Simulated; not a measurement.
# Structure: 1T-PtS₂ 4 layers

1T-PtS₂ 4 layers; a = 3.572 Å in the plane. The picture shows the structure after relaxing cell and atoms with PBE with D3(BJ) dispersion.

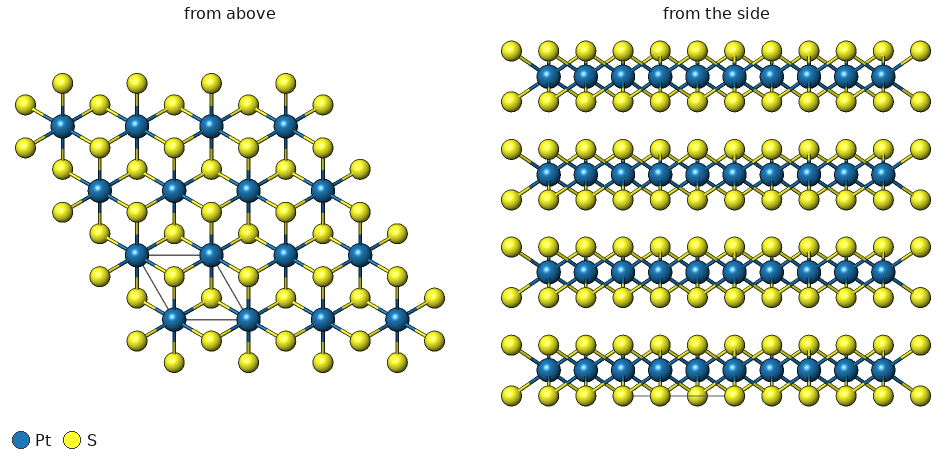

Four layers lie on one another. The gap between them, from the highest nuclei of one to the lowest of the next, measures 2.26 or 2.29 Å, and no bonds cross it. The closest atoms on its two sides are 3.08 Å apart. Each Pt has six S neighbours, 2.39–2.40 Å away, at the corners of a distorted octahedron. Seen from above, the upper and lower neighbours of Pt show at different places, turned by about 60°, which tells the octahedron from a prism.

Measured cost: 2.3 min on 4 threads of Arm Neoverse V2, shared host (cell relaxation, PBE-D3(BJ), PtS2, 12 atoms, k-mesh 12×12×1, cutoff 420 eV).
